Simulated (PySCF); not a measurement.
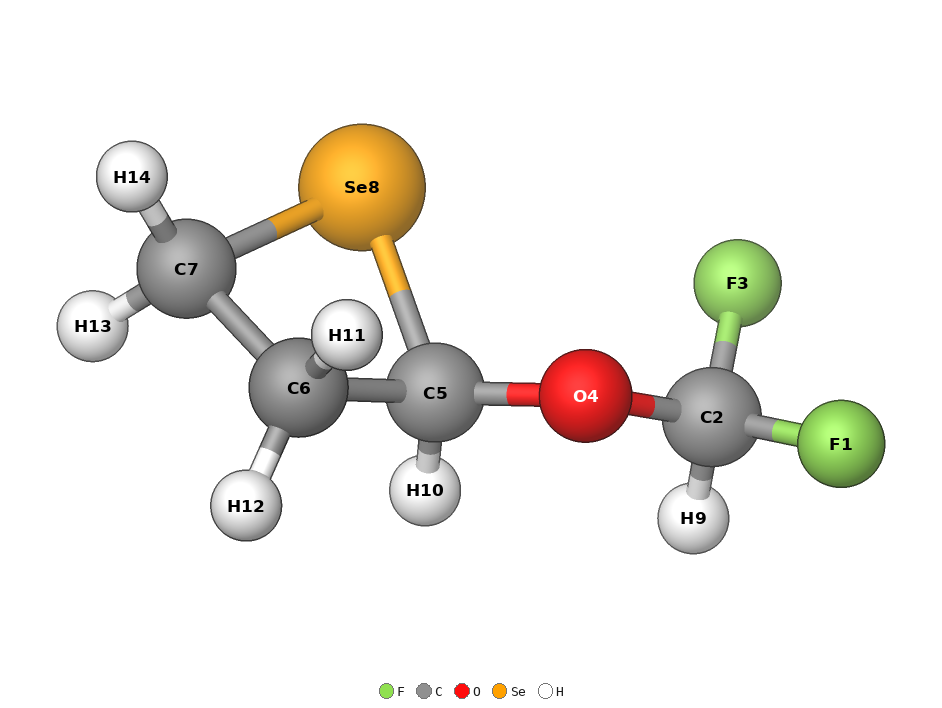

Computed geometry: PBE0-D3(BJ)/def2-SVP optimisation. No frequency run is at hand to confirm it as a minimum. Electric field gradients from the ground-state density, PBE0/pcSseg-1 in acetonitrile (IEF-PCM) (PySCF 2.14.0), non-relativistic apart from any core potentials.

Give the largest field-gradient component, the quadrupole coupling constant and the asymmetry for 17O at O4 (Q = −25.6 mb), 2H at H9 (Q = 2.86 mb), 2H at H10 (Q = 2.86 mb), 2H at H11 (Q = 2.86 mb), 2H at H12 (Q = 2.86 mb).

| atom | V_zz (a.u.) | e²qQ/h (MHz) | η |
| --- | --- | --- | --- |
| O4 | 1.824 | −10.97 | 0.88 |
| H9 | 0.243 | 0.163 | 0.03 |
| H10 | 0.264 | 0.177 | 0.12 |
| H11 | 0.286 | 0.192 | 0.02 |
| H12 | 0.283 | 0.190 | 0.03 |

Timing: the PBE0/pcSseg-1 NMR shielding run behind this (14 atoms in its input) took 81 s of wall time on one thread (processor not recorded).
